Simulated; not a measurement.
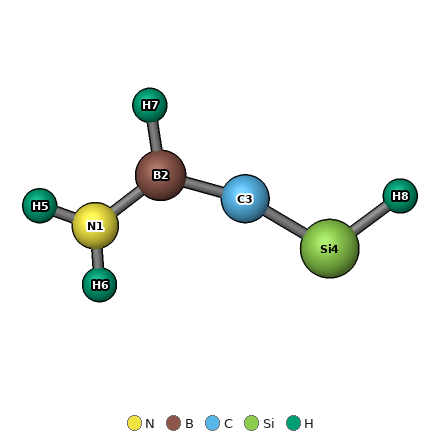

The system is CH4BNSi, SMILES NBC#[SiH]; the picture shows the reference structure. The first coordinate is: dihedral B2–C3–Si4–H8; the second: dihedral H5–N1–B2–C3. Nothing is relaxed (all other coordinates rigid). The grid has 10 × 10 points. Energies: kJ/mol, counted from the relaxed molecule at the same level. Energies and slopes of some neighbouring points disagree (a jump in structure or state, or too coarse a mesh). The dihedral twists a double bond; near 90° a spin-restricted reference is unreliable. Theory: RKS r2SCAN-D4/def2-TZVP.

Its coordinates:

```xyz
8

N    -0.6157    1.4300   -0.5402
B     0.4069    0.5709   -0.1216
C     0.2631   -0.8531    0.3079
Si   -0.3208   -2.3701    0.7026
H    -0.4447    2.3813   -0.8167
H    -1.5820    1.1538   -0.5917
H     1.5377    0.9900   -0.0917
H     0.7555   -3.3028    1.1514
```

Range: dihedral B2–C3–Si4–H8 from −180 to 144°; dihedral H5–N1–B2–C3 from −180 to 144°.

**Predict the map.**

The lowest grid point is at dihedral B2–C3–Si4–H8 = −180°, dihedral H5–N1–B2–C3 = −180°, 0 kJ/mol from the relaxed molecule at the same level. Some other grid points that lie below all their computed neighbours, which need not make them true minima: dihedral B2–C3–Si4–H8 = −180°, dihedral H5–N1–B2–C3 = 0° (0.04 kJ/mol higher); dihedral B2–C3–Si4–H8 = 0°, dihedral H5–N1–B2–C3 = −180° (51 kJ/mol higher); dihedral B2–C3–Si4–H8 = 0°, dihedral H5–N1–B2–C3 = 0° (51 kJ/mol higher). The highest grid point, dihedral B2–C3–Si4–H8 = 72°, dihedral H5–N1–B2–C3 = −72°, lies 201 kJ/mol above the lowest.

| dihedral H5–N1–B2–C3 ↓, dihedral B2–C3–Si4–H8 → | −180 | −144 | −108 | −72 | −36 | 0 | 36 | 72 | 108 | 144 |
| --- | --- | --- | --- | --- | --- | --- | --- | --- | --- | --- |
| 144 | 34 | 46 | 75 | 92 | 84 | 83 | 98 | 112 | 86 | 48 |
| 108 | 103 | 119 | 155 | 172 | 153 | 147 | 169 | 201 | 171 | 122 |
| 72 | 103 | 122 | 171 | 201 | 169 | 147 | 153 | 172 | 155 | 119 |
| 36 | 34 | 48 | 86 | 112 | 98 | 83 | 85 | 92 | 75 | 46 |
| 0 | 0 | 12 | 43 | 64 | 57 | 51 | 58 | 64 | 43 | 12 |
| −36 | 34 | 46 | 75 | 92 | 85 | 83 | 99 | 113 | 86 | 48 |
| −72 | 103 | 119 | 155 | 172 | 153 | 147 | 169 | 201 | 171 | 122 |
| −108 | 103 | 122 | 171 | 201 | 169 | 147 | 153 | 172 | 155 | 119 |
| −144 | 34 | 48 | 86 | 112 | 98 | 83 | 84 | 92 | 75 | 46 |
| −180 | 0 | 12 | 43 | 64 | 57 | 51 | 57 | 64 | 43 | 12 |

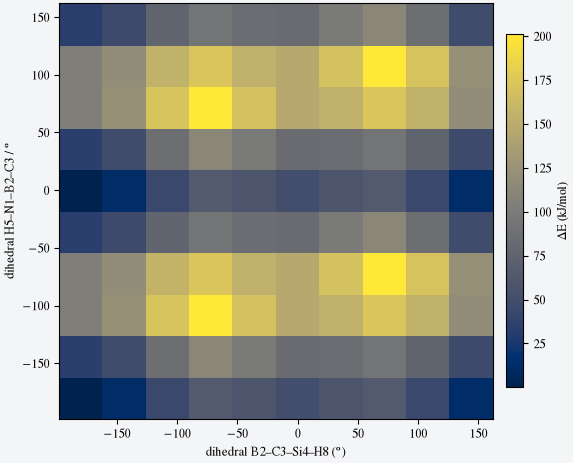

Drawn: one coloured cell a grid point.

Each point was launched as `dft run input.yaml --threads 1 --pin off --max-ram 2560MiB --backend cpu --events-out ev --progress --plain --runs-dir out`. Time for the 100 points that were run: 8.7 min on 1 thread of Intel(R) Xeon(R) Platinum 8488C (Sapphire Rapids), with other jobs on the host.
